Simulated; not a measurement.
# Liquid KCl from first principles

104 atoms of KCl, liquid at about 1130 K and 1.47 g/cm³, followed by molecular dynamics with forces from PBE+D3(BJ). The left panel shows the mean square of the distance that atoms have moved after a given time, the right one g(r), the number of pairs at each distance against that of a uniform spread, up to 8.0 Å.

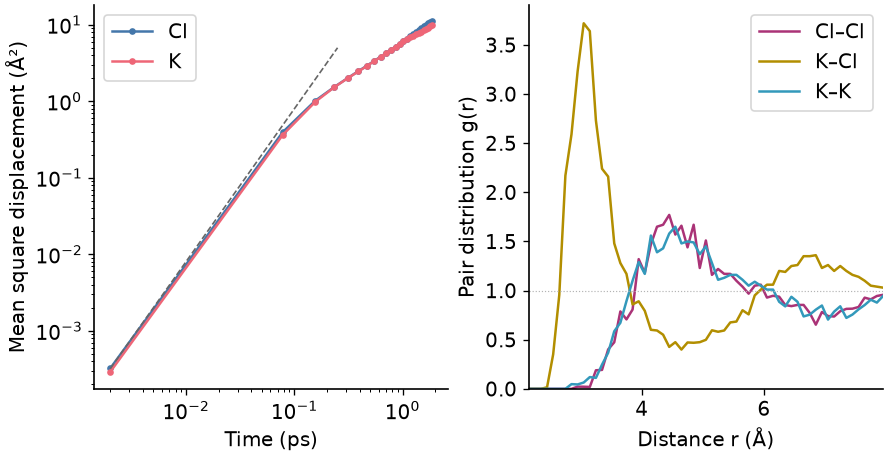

Cl reaches 11.3 Å² after 1.9 ps and K 9.9 Å². The slope of the second half, divided by six, gives diffusion coefficients of about 1 × 10⁻⁴ cm²/s for Cl and 7 × 10⁻⁵ cm²/s for K; a run this short in a cell this small gives such values only roughly. The dashed line is free flight at this temperature for Cl, 3 k_B T t²/m: its atoms start on it and fall behind as soon as neighbours get in the way. The nearest neighbours are K–Cl pairs, with a peak at about 3.0 Å.

Unless a measurement is named, the values are calculated.

Cost of the run (dynamics of 1870 steps, PBE+D3(BJ), KCl, 104 atoms, k-mesh 1×1×1, cutoff 420 eV): 17 min of wall time on 1 × NVIDIA GB200 with 32 threads of Arm Neoverse V2, shared host.
